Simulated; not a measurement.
**CH7Ga: a barrier at many levels of theory**

Aim: the barrier and energy of one elementary step (Ga1–C6 formed, H2–H5 formed, Ga1–H2 broken, H5–C6 broken) from LDA up to coupled cluster, on fixed structures, to see where each rung fails.

Computed with an electronic-structure code, Gaussian basis. Level: single points in def2-TZVPP on PBE0-D4/def2-TZVP structures.

Levels: SPW92, PBE-D4, BLYP-D4, r2SCAN-D4, B97M-V, PBE0-D4, B3LYP-D4, r2SCAN0-D4, BHLYP-D4, CAM-B3LYP-D4, wB97X-V, wB97M-V, B2PLYP, PBE-QIDH, RPA on PBE, Hartree-Fock, MP2, CCSD, CCSD(T). The reference is CCSD(T) at the basis limit, from triple and quadruple zeta. Zero-point energies come from PBE0-D4 vibrations.

Correlated methods freeze the cores. Filled d shells of the heavier atoms are correlated. B3LYP uses VWN-RPA correlation. B2PLYP carries no dispersion term here.

22 further runs of the same task are left out: 22 set aside as unsound or not needed.

## (1) Start, saddle and end, as given

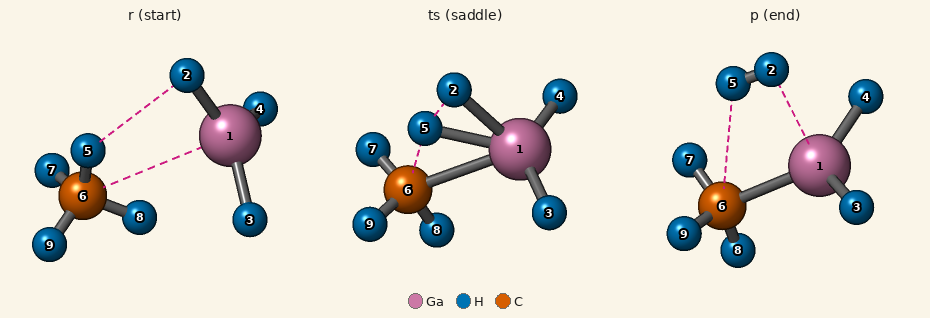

Start, saddle and end (gallium pink, hydrogen blue, carbon orange); broken lines mark the pairs that change.

Charge 0, multiplicity 1. The folders r, ts and p hold the start, the saddle and the end; their coordinates stand in the first inputs.

| pair | r (Å) | ts (Å) | p (Å) |
| --- | --- | --- | --- |
| Ga1–C6 | 2.978 | 2.199 | 1.972 |
| H2–H5 | 2.523 | 1.073 | 0.753 |
| Ga1–H2 | 1.570 | 1.754 | 2.396 |
| H5–C6 | 1.095 | 1.501 | 2.942 |

## (2) wB97M-V/def2-TZVPP

Input file r/in.yaml:

```yaml
crystal:
  periodic: [false, false, false]
  atoms:
    - {symbol: Ga, position_ang: [-1.008286, 0.980360, -0.848551]}
    - {symbol: H, position_ang: [0.160206, 1.845924, -1.439793]}
    - {symbol: H, position_ang: [-1.546267, -0.255799, -1.650033]}
    - {symbol: H, position_ang: [-1.718126, 1.429129, 0.476159]}
    - {symbol: H, position_ang: [1.105565, 0.033256, 0.039260]}
    - {symbol: C, position_ang: [0.817347, -0.798681, 0.690600]}
    - {symbol: H, position_ang: [1.210961, -0.601257, 1.686402]}
    - {symbol: H, position_ang: [-0.265909, -0.919084, 0.761771]}
    - {symbol: H, position_ang: [1.244511, -1.713847, 0.284086]}
basis:
  gaussian: {orbitals: def2-TZVPP}
hamiltonian: {xc: {name: wB97M-V}}
```

Input file ts/in.yaml:

```yaml
crystal:
  periodic: [false, false, false]
  atoms:
    - {symbol: Ga, position_ang: [-0.901760, 0.561810, -0.514070]}
    - {symbol: H, position_ang: [0.614897, 1.305711, -0.986099]}
    - {symbol: H, position_ang: [-1.401511, -0.252597, -1.733588]}
    - {symbol: H, position_ang: [-1.575135, 1.522060, 0.498157]}
    - {symbol: H, position_ang: [0.755533, 0.479149, -0.317213]}
    - {symbol: C, position_ang: [0.525806, -0.695351, 0.589488]}
    - {symbol: H, position_ang: [1.107417, -0.254375, 1.400973]}
    - {symbol: H, position_ang: [-0.271462, -1.284610, 1.050509]}
    - {symbol: H, position_ang: [1.146213, -1.381797, 0.011743]}
basis:
  gaussian: {orbitals: def2-TZVPP}
hamiltonian: {xc: {name: wB97M-V}}
```

Input file p/in.yaml:

```yaml
crystal:
  periodic: [false, false, false]
  atoms:
    - {symbol: Ga, position_ang: [-0.879505, 0.228625, -0.243265]}
    - {symbol: H, position_ang: [0.662428, 1.712007, -1.321025]}
    - {symbol: H, position_ang: [-1.349753, -0.172440, -1.690525]}
    - {symbol: H, position_ang: [-1.497322, 1.511359, 0.427253]}
    - {symbol: H, position_ang: [1.148552, 1.280987, -0.939872]}
    - {symbol: C, position_ang: [0.317905, -0.955038, 0.782605]}
    - {symbol: H, position_ang: [0.905427, -0.405953, 1.520289]}
    - {symbol: H, position_ang: [-0.297468, -1.677779, 1.328460]}
    - {symbol: H, position_ang: [0.989737, -1.521768, 0.135978]}
basis:
  gaussian: {orbitals: def2-TZVPP}
hamiltonian: {xc: {name: wB97M-V}}
```

The command line of these runs was not kept.

After this run come: CCSD(T)/def2-TZVPP; MP2/def2-QZVPP; Vibrations of the start structure; Vibrations of the end structure.

Q: Predict the outcome of this session. Wanted: barrier, CCSD(T)/CBS; reverse barrier, CCSD(T)/CBS; step energy, CCSD(T)/CBS; barrier with zero-point energy; step energy with zero-point energy; imaginary mode at the saddle; largest T1 diagnostic.

**Answer**, as computed:

| quantity | value |
| --- | --- |
| barrier, CCSD(T)/CBS | 166.8 kJ/mol |
| reverse barrier, CCSD(T)/CBS | 133.9 kJ/mol |
| step energy, CCSD(T)/CBS | +32.9 kJ/mol |
| barrier with zero-point energy | 160.7 kJ/mol |
| step energy with zero-point energy | +22.3 kJ/mol |
| imaginary mode at the saddle | 1425i cm⁻¹ |
| largest T1 diagnostic | 0.013 |

In words: PBE-QIDH is the best functional here (+0.4 kJ/mol from CCSD(T)/CBS); SPW92 is the worst (-55.5 kJ/mol). By rung, the mean size of the error is: LDA 55.5, GGA 14.1, meta-GGA 9.5, hybrid 11.4, range-separated hybrid 8.9, double hybrid 4.4 kJ/mol. PBE-D4 gives a barrier 24.5 kJ/mol too low, outside chemical accuracy (1 kcal/mol, 4.2 kJ/mol). The barrier rises with the share of exact exchange, from BLYP-D4 through B3LYP-D4 to BHLYP-D4 (-3.7, +5.7, +24.6 kJ/mol). Hartree-Fock, with no correlation, is off by +73.0 kJ/mol. Zero-point motion lowers the barrier by 6.1 kJ/mol. The start and the end structure keeps an imaginary mode: no true minimum.

Time and hardware: 136 of the runs behind this (inputs of 2 to 9 atoms) took 0.05 to 65 s of wall time each (median 1.8 s), on 2 threads (processor not recorded). Of these: BLYP-D4/def2-TZVPP (7 runs, 2 to 9 atoms), 0.1 to 1.5 s each; B3LYP-D4/def2-TZVPP (7 runs, 2 to 9 atoms), 0.1 to 2.2 s each; PBE0-D4/def2-TZVPP (7 runs, 2 to 9 atoms), 0.1 to 2.2 s each; CCSD(T)/def2-QZVPP (2 runs, 2 to 5 atoms), 1.1 to 7.5 s each; CCSD(T)/def2-TZVPP (7 runs, 2 to 9 atoms), 0.56 to 37 s each; PBE0-D4/def2-TZVP vibrational analysis (7 runs, 2 to 9 atoms), 0.25 to 65 s each. Each time covers all that its run computed. The program was a development build.
